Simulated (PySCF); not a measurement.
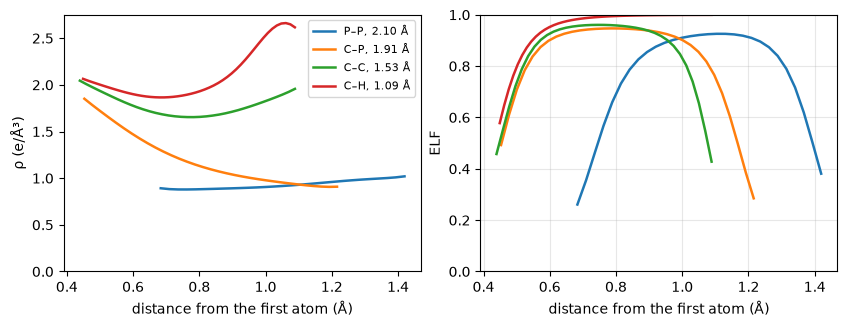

Figure. C$_{4}$H$_{11}$P$_{2}$ (charge −1). Total electron density and ELF along straight lines between neighbouring atoms. The curves leave out the atomic cores.

Geometry: GFN2-xTB.

These are results of PySCF 2.14.0, CAM-B3LYP/def2-SVPD, SCF density, gas phase, not measurements.

Input

```
{"job": {"kind": "uv", "xc": "CAM-B3LYP", "basis": "def2-SVPD", "nstates": 8, "ntriplets": 3}, "charge": -1, "multiplicity": 1}
C     -0.255058    -0.744232     1.287617
C     -0.341433    -0.170723    -0.125910
C     -1.507467    -0.832945    -0.860921
C     -0.593397     1.334446    -0.043214
P      1.228195    -0.555069    -1.138562
P      2.599440     0.465976     0.086025
H     -1.175252    -0.543740     1.846156
H      0.586313    -0.293287     1.814195
H     -0.092737    -1.820164     1.245679
H     -1.344701    -1.907069    -0.927364
H     -2.450365    -0.647791    -0.338550
H     -1.581658    -0.442831    -1.874278
H      0.245097     1.816466     0.462436
H     -1.514619     1.545903     0.509920
H     -0.675013     1.758202    -1.043438
H      3.702321    -0.359726    -0.117828
H      3.163336     1.408614    -0.791873
```

Launched as:

```sh
OMP_NUM_THREADS=1 python probes_run.py task.json out
```

Q: Compare the contacts.

A: P–P (2.10 Å): ρ at the midpoint is about 0.92 e/Å³; the ELF peaks at about 0.95 between the atoms, as expected for a covalent bond.
C–P (1.91 Å): ρ at the midpoint is about 1 e/Å³; the ELF peaks at about 0.95 between the atoms: a shared electron pair.
C–C (1.53 Å): the density is about 1.7 e/Å³ at the midpoint; the ELF peaks at about 0.95 between the atoms (localised, covalent bonding).
C–H (1.09 Å): ρ at the midpoint is about 2 e/Å³; the ELF climbs to about 1 towards the hydrogen, as it does in any bond to H; an ordinary covalent bond to hydrogen.

The TDDFT CAM-B3LYP/def2-SVPD run behind this (17 atoms in its input) took 81 s on one thread of Arm Neoverse N1, with a peak memory of 0.95 GiB. The host was shared with other jobs.
